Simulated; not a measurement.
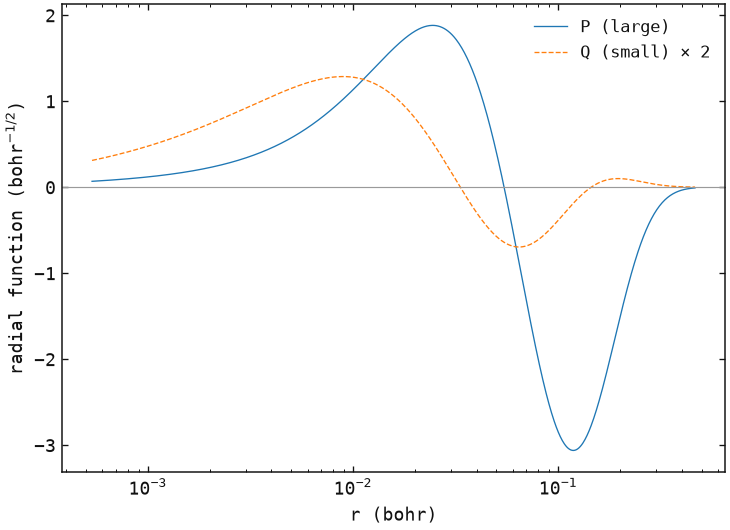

System: Pu⁷⁶⁺ (Z = 94, 18 electrons), configuration [Ar]. Theory: Dirac Kohn-Sham, relativistic LDA (MacDonald-Vosko exchange, VWN5 correlation), spin-unpolarised, spherical densities, finite nucleus (computed with the in-house radial solver).

The plot shows the large and small radial components of the 3p1/2 spinor.

Question: Describe it and give its main numbers.

Answer: The spinor has κ = 1: the large component has l = 1 and 1 radial node (r = 0.0545 bohr), the small one has l = 0. The small component carries 1.2 % of the norm; ⟨r⟩ = 0.126 bohr and the eigenvalue is −11.28 keV.

Timing: the run behind this took 0.05 s of wall time on one thread (processor not recorded).
